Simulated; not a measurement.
# Single-point calculation of GeSi

GeSi (R-3m, 4 atoms in the cell), computed with DFT, PBE, plane waves, PAW, no spin polarisation.

The structure was built on a prototype by a generator. The geometry comes from this level: PBE. It belongs to a series of runs on one base structure; here: volume -3%.

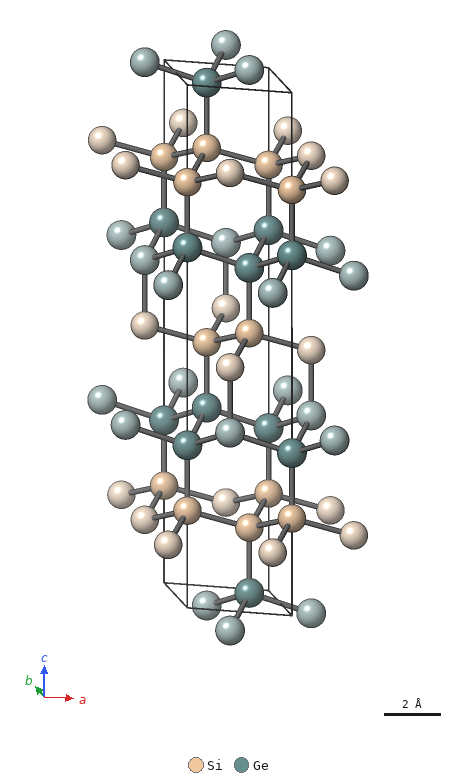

Fig. 1: The input geometry (ball-and-stick view of the cell 3 times as large as that of the calculation, set on its symmetry axes, seen slightly off an axis; neighbours outside the cell are drawn fainter). Near neighbours in the crystal (not all of them lie inside the picture): Si has 1 Ge at 2.40 Å and 3 Si at 2.38 Å; Ge has 3 Ge at 2.42 Å and 1 Si at 2.40 Å.

**Input**
```yaml
crystal:
  lattice:
    - [1.9608136119, 1.1320762667, 6.4073244187]
    - [-1.9608136119, 1.1320762667, 6.4073244187]
    - [0.0, -2.2641525334, 6.4073244187]
  atoms:
    - { symbol: Si, position: [0.1858894558, 0.1858894558, 0.1858894558] }
    - { symbol: Ge, position: [0.6892045424, 0.6892045424, 0.6892045424] }
    - { symbol: Si, position: [0.8141105442, 0.8141105442, 0.8141105442] }
    - { symbol: Ge, position: [0.3107954576, 0.3107954576, 0.3107954576] }
kpoints:
  mp_grid: { grid: [6, 6, 6] }
hamiltonian:
  xc: pbe
scf:
  occupations: { method: fixed }
  n_extra_bands: 5
output:
  forces: true
  stress: true
  eigenvalues: true
```

Launched with:
```bash
dft run input.yaml --threads 2 --pin off --max-ram 2764MiB --backend cpu --events-out ev --progress --plain --runs-dir out
```

**Log**
```
basis.fft_grid_basis auto: the FFT boxes are laid along the combinations [[1, 0, -1], [0, 1, -1], [0, 0, 1]] of the cell's own vectors, 3.922, 3.922 and 6.796 Å long. The dense box has 27×27×48 points. Along the cell's own vectors, as sized, it would have 48×48×48, 3.16 times as many. Of the 12 symmetry operations that the crystal satisfies within crystal.symmetry.tolerance (time reversal apart; of a slab, those that keep its plane) the dense box along the cell's own vectors carries 12, and the one as laid loses 8 of those. basis.fft_grid_basis: typed keeps the cell's own vectors: state it where this run's energies or levels are differenced outside the engine with another run's, or held beside a run that keeps those vectors.
scf.n_extra_bands = 5 over 18 filled bands (N_el = 36.0): the run solves 23 bands
Engine: dft, aarch64-unknown-linux-gnu
Pseudopotentials: kind: paw
Pseudopotential: Si, paw, valence charge 4, recommended cutoff 420 eV (normal), Si.paw
Pseudopotential: Ge, paw, valence charge 14, recommended cutoff 420 eV (normal), Ge.paw
Functional definition: PBE
  parameter kappa = 0.804
  parameter beta = 0.06672455060314922
  exchange = pbe_x(kappa = kappa, mu = beta*pi^2/3)
  correlation = pbe_c(beta = beta)
Crystal: 4 atoms, lattice volume = 85.338 Å³
Basis set: ecut = 420 eV, 1701 PW (Γ), FFT grids on a1−a3, a2−a3, a3, exchange–correlation on 54×54×96 points (8 copies of the dense FFT grid, shifted against one another)
Bands: 23, of which v1, the nominal top of the filled ones, is band 18 counted from 1 (17 counted from 0)
Symmetry: 12 space group operations
Space group: R-3m (ITA 166), of the structure as read, at distance tolerance 4.4e-5 Å
k-points: 32 of 216
Non-local potential: Si, projectors of the file, l = 0: 2, l = 1: 2, l = 2: 2
Non-local potential: Ge, projectors of the file, l = 0: 2, l = 1: 2, l = 2: 3, l = 3: 1
PAW form: soft (Blöchl's): semilocal exchange-correlation on the pseudo side does not see the compensation charge
PAW one-centre angular grid: Si, 110 points (default); XC on 64 Gauss nodes
PAW one-centre angular grid: Ge, 590 points (default); XC on 64 Gauss nodes
Initial density: superposition of atomic densities (neutral atoms: chi_scale 0, normalization atom), corrected by the library's trained network
Initial wavefunctions: pseudopotential atomic-orbital guess
Functional: x = pbe(κ = 0.804, μ = 0.2195149727645171), c = pbe(β = 0.06672455060314922)
SCF iter   1: F=—  HF=-9861.449294 eV  |F-HF|=—  |Δ(HF+E_count)|=         —  Δρ=1.15e-3  dr2=1.08e-3  ethr=1.77e-3  ⟨swp⟩=4.1  Hψ=2984  notcnv=0  defer=89
preconditioner: auto → Resta (q_TF=auto, 2.363 Å⁻¹)  ε∞=4.6  [insulator: Δε(μ)=0.511 eV  Ē_g=8.428 eV  n_scr=22 (ndim 8)  ℏωp=16.1 eV  f_vac=0.004  ε∞_Penn≈4.6]
SCF iter   2: F=—  HF=-9861.448613 eV  |F-HF|=—  |Δ(HF+E_count)|=   6.81e-4  Δρ=7.37e-4  dr2=3.30e-4  ethr=3.00e-6  ⟨swp⟩=2.0  Hψ=1633  notcnv=0  defer=96
SCF iter   3: F=—  HF=-9861.448581 eV  |F-HF|=—  |Δ(HF+E_count)|=   3.22e-5  Δρ=3.54e-4  dr2=1.02e-4  ethr=9.16e-7  ⟨swp⟩=2.0  Hψ=1034  notcnv=0  defer=92
SCF iter   4: F=—  HF=-9861.448613 eV  |F-HF|=—  |Δ(HF+E_count)|=   3.17e-5  Δρ=1.18e-4  dr2=6.57e-6  ethr=2.84e-7  ⟨swp⟩=2.0  Hψ=952  notcnv=0  defer=77
SCF iter   5: F=—  HF=-9861.448585 eV  |F-HF|=—  |Δ(HF+E_count)|=   2.83e-5  Δρ=1.89e-5  dr2=4.37e-7  ethr=1.83e-8  ⟨swp⟩=2.0  Hψ=1280  notcnv=0  defer=33
SCF iter   6: F=-9861.448585 eV  HF=-9861.448585 eV  |F-HF|=4.24e-8  |Δ(HF+E_count)|=   4.62e-7  Δρ=8.50e-6  dr2=3.55e-8  ethr=2.78e-10  ⟨swp⟩=9.3  Hψ=3666  notcnv=0
SCF 1 converged in 6 iterations: F = -9861.448585 eV  dr2 = 3.55e-8
  greatest PAW one-centre occupation: 0.998 electrons in one spin orbital (limit 2), on the Ge atom at site 3 (counted from 0), in its partial waves of l = 2
SCF converged after 6 iterations
Free energy (F): -9861.448585 eV
Harris-Foulkes:  -9861.448585 eV  (|F-HF|=4.24e-8)
Internal energy: -9861.448585 eV  (E = F + TS)
E sigma→0 (E₀):  -9861.448585 eV
Fermi energy:    7.599207 eV
--- Per-component energies (eV) ---
  E_band       = -303.040885
  E_kinetic    = 303.870363
  E_local      = -6106.354703  (includes V_loc(G=0)·N_el)
  E_nonlocal   = 889.523432
  E_hartree    = 2732.425566
  E_xc         = -261.609305
  E_vxc        = -222.875274  (∫ρ·V_xc dr)
  E_paw        = -5065.913711  (= ΣΔE_a)
  E_vpaw       = -632.073247  (= ΣTr[D̂ρ^β])
  E_aug_tail   = 0.000750  (compensation charges beyond the density's cutoff)
  E_ewald      = -2353.390976
  E_smearing   = -0.000000  (= −TS)
  E_closure    = 0.000000  (closes the sum)
  Σ components = -9861.448585   (vs F -9861.448585, Δ=0.00e0)
--- Forces (eV/Å), atoms counted from 1 ---
  atom   1  Si    -0.00000000    -0.00000000    -0.01408742
  atom   2  Ge     0.00000000    -0.00000000     0.01140244
  atom   3  Si    -0.00000000     0.00000000     0.01408742
  atom   4  Ge     0.00000000     0.00000000    -0.01140244
  max |Σ_I F_I| component: 9.25e-18 eV/Å
--- Stress (GPa, compression-positive) ---
        2.505832       0.000000       0.000000
        0.000000       2.505832      -0.000000
        0.000000      -0.000000       2.270458
  P = ⅓ Tr σ = 2.4274 GPa (24.274 kbar)
--- Band table (eV; the first three rows and the last of 32) ---
  k-point 0: bands = ["-17.0131", "-17.0131", "-16.9314", "-16.9314", "-16.8591", "-16.8557", "-16.7378", "-16.7378", "-16.7012", "-16.7012", "-4.9513", "-2.6310", "0.1650", "6.0506", "6.0506", "7.4626", "7.5992", "7.5992", "8.1033", "9.2487", "9.8744", "9.8744", "10.1715"]
  k-point 1: bands = ["-17.0189", "-17.0125", "-16.9246", "-16.9137", "-16.8650", "-16.8480", "-16.7556", "-16.7501", "-16.6989", "-16.6914", "-4.6290", "-2.3621", "0.2982", "4.2839", "5.1989", "5.6615", "6.7617", "6.7619", "9.2057", "9.7757", "10.2821", "11.0049", "11.3288"]
  k-point 2: bands = ["-17.0249", "-16.9995", "-16.9238", "-16.8963", "-16.8804", "-16.8091", "-16.7850", "-16.7600", "-16.7116", "-16.6814", "-3.6954", "-1.7305", "0.1423", "2.5668", "3.0679", "5.1223", "5.3153", "5.7819", "8.7635", "9.5948", "11.0430", "12.1789", "12.5810"]
  k-point 31: bands = ["-17.0131", "-17.0131", "-16.9314", "-16.9314", "-16.8593", "-16.8555", "-16.7378", "-16.7378", "-16.7012", "-16.7012", "-4.4434", "-3.8137", "2.9039", "3.4045", "6.2829", "6.2829", "7.0051", "7.0051", "8.7666", "8.9543", "10.5711", "10.5711", "11.4975"]
```

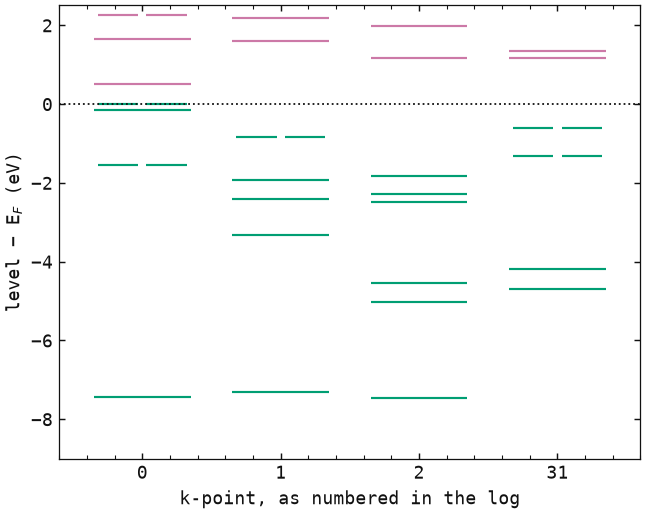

Fig. 2: Kohn–Sham levels near the Fermi level (dotted) at the few k-points that the log prints; levels within 0.02 eV of each other stand side by side. Among these points the highest filled and lowest empty levels are 0.50 eV apart, which is the gap on the mesh.

**Results in brief**

- outcome: converged
- space group (tolerance 0.01 Å): R-3m (166)
- electrons treated: 36
- free energy: −9861.4486 eV
- Fermi energy: 7.599 eV
- gap on the k-point mesh: 0.50 eV
- pressure: 2.43 GPa
- largest force (length of the vector): 0.014 eV/Å
- hardware: 2 threads of Arm Neoverse V1, 24 GiB of memory available, shared host
- wall time: 2.1 s (CPU time 3.9 s)
- peak memory: 0.35 GiB
